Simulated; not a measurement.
Input of the run:

```
crystal:
  lattice:
    - [0.0, 2.9923768132, 2.9923768132]
    - [5.9847536264, 2.9923768132, 2.9923768132]
    - [5.9847536264, 5.9847536264, 0.0]
  atoms:
    - { symbol: Eu, position: [0.5, 0.5, 0.0], spin: 7.0 }
    - { symbol: S, position: [0.0, 0.0, 0.0] }
    - { symbol: Eu, position: [0.5, 0.5, 0.5], spin: -7.0 }
    - { symbol: S, position: [0.0, 0.0, 0.5] }
basis:
  ecutwfc: 420
  ecutrho_ratio: 4
kpoints:
  mp_grid: { grid: [4, 4, 4] }
hamiltonian:
  xc: pbe
  hubbard: { sites: [{ species: Eu, l: f, u_eff: 6.0 }] }
scf:
  occupations: { method: gaussian, width: 0.05 }
output:
  forces: true
  stress: true
  eigenvalues: true
  populations: true
  hubbard: { sites: [{ species: Eu, l: f }] }
magnetization:
  spin_polarized: true
```

Command:
```bash
dft run input.yaml --threads 4 --pin off --max-ram 7168MiB --backend cpu --events-out ev --progress --plain --runs-dir out
```

How will the Eu f shell be filled?

Counting eigenvalues over 0.6 as filled, Eu (atom A) has 7 filled f states (f⁷), 7 up and 0 down; the eigenvalues sum to 7.0; Eu (atom B) has 7 filled f states (f⁷), 0 up and 7 down; the eigenvalues sum to 7.0.

The k mesh is coarse for this system. Spin-orbit coupling is left out, which matters for Eu. Open shells can settle in several states, and this one need not be the lowest.

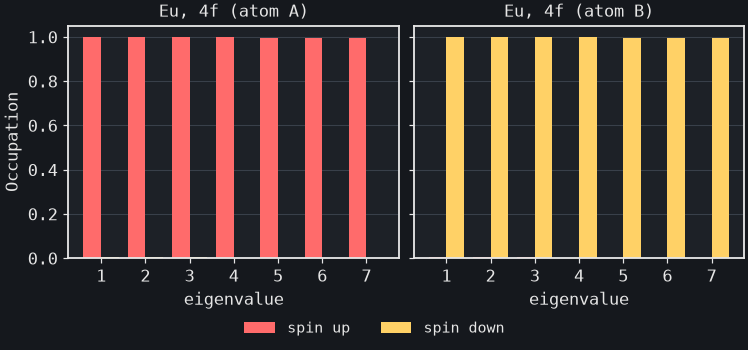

Eigenvalues of the local occupation matrix of the f shell, one panel for each unlike atom (Löwdin-orthogonalised atomic projectors).

The PBE+U single point behind this (4 atoms in its input) took 6.6 s of wall time on 4 threads of Arm Neoverse V2, with a peak memory of 0.56 GiB. The host was shared with other jobs. The program was a development build.
